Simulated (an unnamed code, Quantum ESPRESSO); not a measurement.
# Evanescent states of CsPbBr3, cubic perovskite type, lattice constant set to 5.88 Å, part 2 of 4

Aim: how fast states decay in the gap of CsPbBr3, cubic perovskite type, lattice constant set to 5.88 Å.

Quantum ESPRESSO 7.5; plane-wave DFT, PBE, GBRV ultrasoft pseudopotentials; cross-check by the unnamed code with PAW datasets.

So far. Step 2 (Ground state): The run needed 8 iterations to bring the estimated error under 1e-09 Ry.

**3. Complex band structure**

Level of this step: complex band structure by pwcond; plane-wave DFT, PBE, GBRV ultrasoft pseudopotentials (Quantum ESPRESSO).

ikind = 0 solves one period of the crystal for all kz, real and complex, at each energy and k across. ewind and epsproj trim the two-dimensional plane-wave basis; nz1 sets the subslabs.

cbs.in

```
&inputcond
  outdir = './out'
  prefixl = 'scf'
  band_file = 'cbs'
  ikind = 0
  ewind = 4.0
  epsproj = 1e-05
  nz1 = 7
  energy0 = 4.48
  denergy = -0.16
/
4
  0.00000000 0.00000000 1.00000000
  0.50000000 0.00000000 1.00000000
  0.50000000 0.50000000 1.00000000
  0.25000000 0.00000000 1.00000000
41
```

Launch:

```console
> OMP_NUM_THREADS=1 mpirun -n 2 pwcond.x -in cbs.in > cbs.out
```

Log:

```text
[banner, memory and clock lines left out]
Program PWCOND v.7.5 starts

          URL

     ./out/scf.save/

     IMPORTANT: XC functional enforced from input :
     Exchange-correlation= PBE
                           (   1   4   3   4   0   0   0)
     Any further DFT definition will be discarded
     Please, verify this is what you really want

     Check: negative core charge=   -0.000004

     negative rho (up, down):  1.361E-02 0.000E+00
     Reading collected, re-writing distributed wavefunctions

===== INPUT FILE containing the left lead =====

     GEOMETRY:

     lattice parameter (alat)  =      11.1116  a.u.
     the volume                =    1371.9193 (a.u.)^3
     the cross section         =     123.4674 (a.u.)^2
     l of the unit cell        =       1.0000 (alat)
     number of atoms/cell      =            5
     number of atomic types    =            3

     crystal axes: (cart. coord. in units of alat)
               a(1) = (  1.0000  0.0000  0.0000 )
               a(2) = (  0.0000  1.0000  0.0000 )
               a(3) = (  0.0000  0.0000  1.0000 )

   Cartesian axes

     site n.     atom                  positions (alat units)
          1        Cs     tau(  1)=(  0.0000  0.0000  1.0000  )
          2        Br     tau(  2)=(  0.5000  0.5000  1.0000  )
          3        Pb     tau(  3)=(  0.5000  0.5000  0.5000  )
          4        Br     tau(  4)=(  0.5000  0.0000  0.5000  )
          5        Br     tau(  5)=(  0.0000  0.5000  0.5000  )

     nr1s                      =           45
     nr2s                      =           45
     nr3s                      =           45
     nr1sx                     =           45
     nr2sx                     =           45
     nr3sx                     =           45
     nr1                       =           54
     nr2                       =           54
     nr3                       =           54
     nr1x                      =           54
     nr2x                      =           54
     nr3x                      =           54

 _______________________________
  Radii of nonlocal spheres:

     type       ibeta     ang. mom.          radius (alat units)
       Cs         1         0                    0.2085
       Cs         2         0                    0.2085
       Cs         3         1                    0.2085
       Cs         4         1                    0.2085
       Cs         5         2                    0.2085
       Cs         6         2                    0.2085
       Br         1         0                    0.1810
       Br         2         0                    0.1810
       Br         3         1                    0.1810
       Br         4         1                    0.1810
       Br         5         2                    0.1810
       Br         6         2                    0.1810
       Pb         1         0                    0.2091
       Pb         2         0                    0.2091
       Pb         3         1                    0.2091
       Pb         4         1                    0.2091
       Pb         5         2                    0.2091
       Pb         6         2                    0.2091
----- General information -----

----- Complex band structure calculation -----

     nrx                       =           45
     nry                       =           45
     nz1                       =            7

     energy0               =         4.5E+00
     denergy               =        -1.6E-01
     nenergy               =         41
     ecut2d                =         4.0E+01
     ewind                 =         4.0E+00
     epsproj               =         1.0E-05

     number of k_|| points=    4
                       cryst. coord.
        k(    1) = (   0.0000000   0.0000000), wk =   0.2500000
        k(    2) = (   0.5000000   0.0000000), wk =   0.2500000
        k(    3) = (   0.5000000   0.5000000), wk =   0.2500000
        k(    4) = (   0.2500000   0.0000000), wk =   0.2500000
----- Information about left lead -----

     nocros                   =           36
     noins                    =           54
     norb                     =          126
     norbf                    =          126
     nrz                      =           45

      iorb      type   ibeta   ang. mom.   m       position (alat)
        1        1       1        0        1   taunew(   1)=(  0.0000  0.0000  0.0000)
        2        1       2        0        1   taunew(   2)=(  0.0000  0.0000  0.0000)
        3        1       3        1        1   taunew(   3)=(  0.0000  0.0000  0.0000)
        4        1       3        1        2   taunew(   4)=(  0.0000  0.0000  0.0000)
        5        1       3        1        3   taunew(   5)=(  0.0000  0.0000  0.0000)
        6        1       4        1        1   taunew(   6)=(  0.0000  0.0000  0.0000)
        7        1       4        1        2   taunew(   7)=(  0.0000  0.0000  0.0000)
        8        1       4        1        3   taunew(   8)=(  0.0000  0.0000  0.0000)
        9        1       5        2        1   taunew(   9)=(  0.0000  0.0000  0.0000)
       10        1       5        2        2   taunew(  10)=(  0.0000  0.0000  0.0000)
       11        1       5        2        3   taunew(  11)=(  0.0000  0.0000  0.0000)
       12        1       5        2        4   taunew(  12)=(  0.0000  0.0000  0.0000)
       13        1       5        2        5   taunew(  13)=(  0.0000  0.0000  0.0000)
       14        1       6        2        1   taunew(  14)=(  0.0000  0.0000  0.0000)
       15        1       6        2        2   taunew(  15)=(  0.0000  0.0000  0.0000)
       16        1       6        2        3   taunew(  16)=(  0.0000  0.0000  0.0000)
       17        1       6        2        4   taunew(  17)=(  0.0000  0.0000  0.0000)
       18        1       6        2        5   taunew(  18)=(  0.0000  0.0000  0.0000)
       19        2       1        0        1   taunew(  19)=(  0.5000  0.5000  0.0000)
       20        2       2        0        1   taunew(  20)=(  0.5000  0.5000  0.0000)
       21        2       3        1        1   taunew(  21)=(  0.5000  0.5000  0.0000)
       22        2       3        1        2   taunew(  22)=(  0.5000  0.5000  0.0000)
       23        2       3        1        3   taunew(  23)=(  0.5000  0.5000  0.0000)
       24        2       4        1        1   taunew(  24)=(  0.5000  0.5000  0.0000)
       25        2       4        1        2   taunew(  25)=(  0.5000  0.5000  0.0000)
       26        2       4        1        3   taunew(  26)=(  0.5000  0.5000  0.0000)
       27        2       5        2        1   taunew(  27)=(  0.5000  0.5000  0.0000)
[...]
55        2       1        0        1   taunew(  55)=(  0.5000  0.0000  0.5000)
       56        2       2        0        1   taunew(  56)=(  0.5000  0.0000  0.5000)
       57        2       3        1        1   taunew(  57)=(  0.5000  0.0000  0.5000)
       58        2       3        1        2   taunew(  58)=(  0.5000  0.0000  0.5000)
       59        2       3        1        3   taunew(  59)=(  0.5000  0.0000  0.5000)
       60        2       4        1        1   taunew(  60)=(  0.5000  0.0000  0.5000)
       61        2       4        1        2   taunew(  61)=(  0.5000  0.0000  0.5000)
       62        2       4        1        3   taunew(  62)=(  0.5000  0.0000  0.5000)
       63        2       5        2        1   taunew(  63)=(  0.5000  0.0000  0.5000)
       64        2       5        2        2   taunew(  64)=(  0.5000  0.0000  0.5000)
       65        2       5        2        3   taunew(  65)=(  0.5000  0.0000  0.5000)
       66        2       5        2        4   taunew(  66)=(  0.5000  0.0000  0.5000)
       67        2       5        2        5   taunew(  67)=(  0.5000  0.0000  0.5000)
       68        2       6        2        1   taunew(  68)=(  0.5000  0.0000  0.5000)
       69        2       6        2        2   taunew(  69)=(  0.5000  0.0000  0.5000)
       70        2       6        2        3   taunew(  70)=(  0.5000  0.0000  0.5000)
       71        2       6        2        4   taunew(  71)=(  0.5000  0.0000  0.5000)
       72        2       6        2        5   taunew(  72)=(  0.5000  0.0000  0.5000)
       73        2       1        0        1   taunew(  73)=(  0.0000  0.5000  0.5000)
       74        2       2        0        1   taunew(  74)=(  0.0000  0.5000  0.5000)
       75        2       3        1        1   taunew(  75)=(  0.0000  0.5000  0.5000)
       76        2       3        1        2   taunew(  76)=(  0.0000  0.5000  0.5000)
       77        2       3        1        3   taunew(  77)=(  0.0000  0.5000  0.5000)
       78        2       4        1        1   taunew(  78)=(  0.0000  0.5000  0.5000)
       79        2       4        1        2   taunew(  79)=(  0.0000  0.5000  0.5000)
       80        2       4        1        3   taunew(  80)=(  0.0000  0.5000  0.5000)
       81        2       5        2        1   taunew(  81)=(  0.0000  0.5000  0.5000)
       82        2       5        2        2   taunew(  82)=(  0.0000  0.5000  0.5000)
       83        2       5        2        3   taunew(  83)=(  0.0000  0.5000  0.5000)
       84        2       5        2        4   taunew(  84)=(  0.0000  0.5000  0.5000)
       85        2       5        2        5   taunew(  85)=(  0.0000  0.5000  0.5000)
       86        2       6        2        1   taunew(  86)=(  0.0000  0.5000  0.5000)
       87        2       6        2        2   taunew(  87)=(  0.0000  0.5000  0.5000)
       88        2       6        2        3   taunew(  88)=(  0.0000  0.5000  0.5000)
       89        2       6        2        4   taunew(  89)=(  0.0000  0.5000  0.5000)
       90        2       6        2        5   taunew(  90)=(  0.0000  0.5000  0.5000)
       91        1       1        0        1   taunew(  91)=(  0.0000  0.0000  1.0000)
       92        1       2        0        1   taunew(  92)=(  0.0000  0.0000  1.0000)
       93        1       3        1        1   taunew(  93)=(  0.0000  0.0000  1.0000)
       94        1       3        1        2   taunew(  94)=(  0.0000  0.0000  1.0000)
       95        1       3        1        3   taunew(  95)=(  0.0000  0.0000  1.0000)
       96        1       4        1        1   taunew(  96)=(  0.0000  0.0000  1.0000)
       97        1       4        1        2   taunew(  97)=(  0.0000  0.0000  1.0000)
       98        1       4        1        3   taunew(  98)=(  0.0000  0.0000  1.0000)
       99        1       5        2        1   taunew(  99)=(  0.0000  0.0000  1.0000)
      100        1       5        2        2   taunew( 100)=(  0.0000  0.0000  1.0000)
      101        1       5        2        3   taunew( 101)=(  0.0000  0.0000  1.0000)
      102        1       5        2        4   taunew( 102)=(  0.0000  0.0000  1.0000)
      103        1       5        2        5   taunew( 103)=(  0.0000  0.0000  1.0000)
      104        1       6        2        1   taunew( 104)=(  0.0000  0.0000  1.0000)
      105        1       6        2        2   taunew( 105)=(  0.0000  0.0000  1.0000)
      106        1       6        2        3   taunew( 106)=(  0.0000  0.0000  1.0000)
      107        1       6        2        4   taunew( 107)=(  0.0000  0.0000  1.0000)
      108        1       6        2        5   taunew( 108)=(  0.0000  0.0000  1.0000)
      109        2       1        0        1   taunew( 109)=(  0.5000  0.5000  1.0000)
      110        2       2        0        1   taunew( 110)=(  0.5000  0.5000  1.0000)
      111        2       3        1        1   taunew( 111)=(  0.5000  0.5000  1.0000)
      112        2       3        1        2   taunew( 112)=(  0.5000  0.5000  1.0000)
      113        2       3        1        3   taunew( 113)=(  0.5000  0.5000  1.0000)
      114        2       4        1        1   taunew( 114)=(  0.5000  0.5000  1.0000)
      115        2       4        1        2   taunew( 115)=(  0.5000  0.5000  1.0000)
      116        2       4        1        3   taunew( 116)=(  0.5000  0.5000  1.0000)
      117        2       5        2        1   taunew( 117)=(  0.5000  0.5000  1.0000)
      118        2       5        2        2   taunew( 118)=(  0.5000  0.5000  1.0000)
      119        2       5        2        3   taunew( 119)=(  0.5000  0.5000  1.0000)
      120        2       5        2        4   taunew( 120)=(  0.5000  0.5000  1.0000)
      121        2       5        2        5   taunew( 121)=(  0.5000  0.5000  1.0000)
      122        2       6        2        1   taunew( 122)=(  0.5000  0.5000  1.0000)
      123        2       6        2        2   taunew( 123)=(  0.5000  0.5000  1.0000)
      124        2       6        2        3   taunew( 124)=(  0.5000  0.5000  1.0000)
      125        2       6        2        4   taunew( 125)=(  0.5000  0.5000  1.0000)
      126        2       6        2        5   taunew( 126)=(  0.5000  0.5000  1.0000)
 ngper, shell number =          401          54
 ngper, n2d =          401         401
---  E-Ef =    4.4800000  k =    0.0000000   0.0000000
---  ie =          1  ik =          1
 Nchannels of the left tip =            1
 Right moving states:
   k1(2pi/a)   k2(2pi/a)   E-Ef (eV)
   0.2210578   0.0000000   4.4800000
 Left moving states:
   k1(2pi/a)   k2(2pi/a)   E-Ef (eV)
  -0.2210578   0.0000000   4.4800000

---  E-Ef =    4.3200000  k =    0.0000000   0.0000000
---  ie =          2  ik =          1
 Nchannels of the left tip =            4
 Right moving states:
   k1(2pi/a)   k2(2pi/a)   E-Ef (eV)
   0.1600872   0.0000000   4.3200000
   0.1820315   0.0000000   4.3200000
  -0.2484513   0.0000000   4.3200000
   0.4139913   0.0000000   4.3200000
 Left moving states:
   k1(2pi/a)   k2(2pi/a)   E-Ef (eV)
  -0.1600872   0.0000000   4.3200000
  -0.1820315   0.0000000   4.3200000
   0.2484513   0.0000000   4.3200000
  -0.4139913   0.0000000   4.3200000
[... further energies and points left out ...]
---  E-Ef =   -1.7600000  k =    0.2500000   0.0000000
---  ie =         40  ik =          4
 Nchannels of the left tip =            1
 Right moving states:
   k1(2pi/a)   k2(2pi/a)   E-Ef (eV)
   0.3155425  -0.0000000  -1.7600000
 Left moving states:
   k1(2pi/a)   k2(2pi/a)   E-Ef (eV)
  -0.3155425  -0.0000000  -1.7600000

---  E-Ef =   -1.9200000  k =    0.2500000   0.0000000
---  ie =         41  ik =          4
 Nchannels of the left tip =            2
 Right moving states:
   k1(2pi/a)   k2(2pi/a)   E-Ef (eV)
   0.2202084  -0.0000000  -1.9200000
   0.2500873  -0.0000000  -1.9200000
 Left moving states:
   k1(2pi/a)   k2(2pi/a)   E-Ef (eV)
  -0.2202084  -0.0000000  -1.9200000
  -0.2500873  -0.0000000  -1.9200000

Note: The following floating-point exceptions are signalling: IEEE_UNDERFLOW_FLAG
Note: The following floating-point exceptions are signalling: IEEE_UNDERFLOW_FLAG
```

Numbers from this step:

* peak of the smallest κ at the zone centre: 0.183 Å⁻¹
* energy of the peak at the zone centre: 0.32 eV
* peak of the smallest κ at (1/2, 0): 0.149 Å⁻¹
* peak of the smallest κ at (1/2, 1/2): 0.1 Å⁻¹
* peak of the smallest κ at (1/4, 0): 0.171 Å⁻¹

K across = (0, 0) in the cell's reciprocal vectors; values within 0.0025 1/Å of each other count once, columns are sorted by size at each energy, a dash where no further value was kept. The Im kz of the slowest decaying states by energy, zero at the highest filled level of the SCF mesh:

```csv
energy (eV),decay 1 (Å⁻¹),decay 2 (Å⁻¹),decay 3 (Å⁻¹)
-1.440,0.387,0.464,0.49
-0.960,0.131,0.433,0.538
-0.480,0.165,0.448,0.558
0.000,0.18,0.447,0.561
0.480,0.183,0.434,0.553
0.960,0.177,0.409,0.536
1.440,0.16,0.373,0.512
1.920,0.131,0.323,0.479
2.560,0.031,0.22,0.421
3.040,0.362,0.417,0.478
3.520,0.28,0.319,0.426
4.000,0.133,0.151,0.357
```

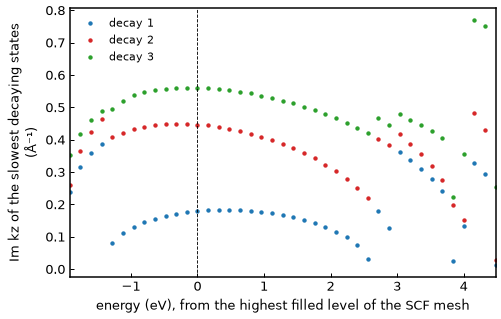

Im kz of the slowest decaying states against energy.

K across = (0, 0) in the cell's reciprocal vectors. The Re kz of states that move upwards by energy, zero at the highest filled level of the SCF mesh:

```csv
energy (eV),channel 1 (Å⁻¹),channel 2 (Å⁻¹),channel 3 (Å⁻¹),channel 4 (Å⁻¹)
1.92,-,-,-,-
3.04,-0.412,0.0407,-,-
4.00,-0.310,0.348,-,-
```

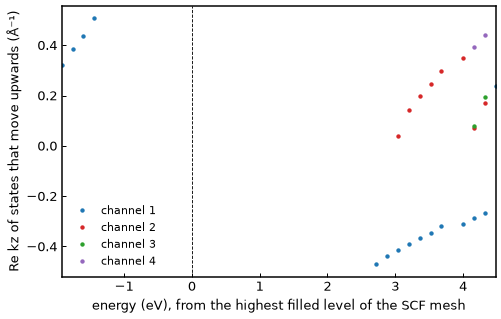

Re kz of states that move upwards against energy.

K across = (1/2, 0) in the cell's reciprocal vectors; values within 0.0025 1/Å of each other count once, columns are sorted by size at each energy, a dash where no further value was kept. Table of Im kz of the slowest decaying states by energy, zero at the highest filled level of the SCF mesh:

```csv
energy (eV),decay 1 (Å⁻¹),decay 2 (Å⁻¹),decay 3 (Å⁻¹)
-1.440,0.087,0.246,0.475
-0.960,0.38,0.563,0.666
-0.480,0.095,0.433,0.621
0.000,0.139,0.449,0.658
0.480,0.149,0.438,0.633
0.960,0.143,0.404,0.604
1.440,0.12,0.338,0.571
1.920,0.069,0.201,0.531
2.560,0.465,0.621,0.646
3.040,0.298,0.392,0.585
3.520,0.352,0.539,0.544
4.000,0.267,0.414,0.477
```

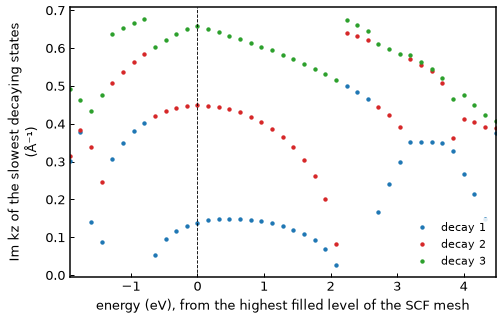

Im kz of the slowest decaying states against energy.

K across = (1/2, 1/2) in the cell's reciprocal vectors; values within 0.0025 1/Å of each other count once, columns are sorted by size at each energy, a dash where no further value was kept. Im kz of the slowest decaying states against energy, zero at the highest filled level of the SCF mesh:

```csv
energy (eV),decay 1 (Å⁻¹),decay 2 (Å⁻¹),decay 3 (Å⁻¹)
-1.440,0.208,0.225,0.545
-0.960,0.324,0.381,0.499
-0.480,0.367,0.588,0.655
0.000,0.006,0.373,0.593
0.480,0.097,0.351,0.589
0.960,0.094,0.294,0.578
1.440,0.049,0.15,0.559
1.920,0.532,0.7,0.771
2.560,0.283,0.483,0.647
3.040,0.38,0.433,0.597
3.520,0.367,0.463,0.538
4.000,0.273,0.465,0.508
```

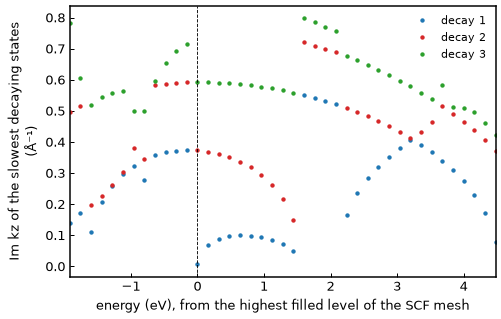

Im kz of the slowest decaying states, plotted against energy.

K across = (1/4, 0) in the cell's reciprocal vectors; values within 0.0025 1/Å of each other count once, columns are sorted by size at each energy, a dash where no further value was kept. Table of Im kz of the slowest decaying states by energy, zero at the highest filled level of the SCF mesh:

```csv
energy (eV),decay 1 (Å⁻¹),decay 2 (Å⁻¹),decay 3 (Å⁻¹)
-1.440,0.469,0.614,0.624
-0.960,0.106,0.549,0.57
-0.480,0.15,0.592,0.622
0.000,0.167,0.615,0.63
0.480,0.171,0.589,0.624
0.960,0.163,0.551,0.622
1.440,0.143,0.51,0.611
1.920,0.106,0.461,0.592
2.560,0.378,0.526,0.548
3.040,0.287,0.465,0.498
3.520,0.108,0.326,0.389
4.000,0.093,0.285,0.395
```

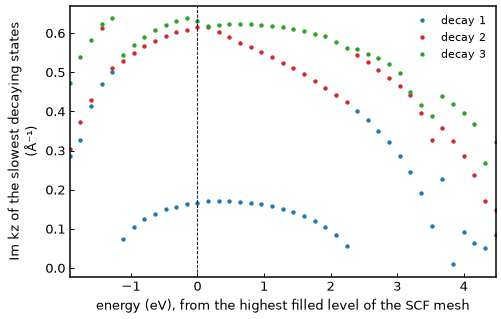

Im kz of the slowest decaying states, plotted against energy.

(Part 2 of 4 ends here.)

[Logs are printed without paths, hosts, clocks, repeated set-up lines and the standing remarks that a program may print on its own settings, such as how far it seeks lower states.]

[Hosts, paths, dates, database ids (printed as entryN), source tags and the programs' standing remarks are cut or masked in the printed files.]

[Maps of the electrostatic potential energy from the unnamed code leave out the sawtooth potential of an applied field or a dipole correction, so their vacuum need not be flat; planar profiles and work functions include it.]
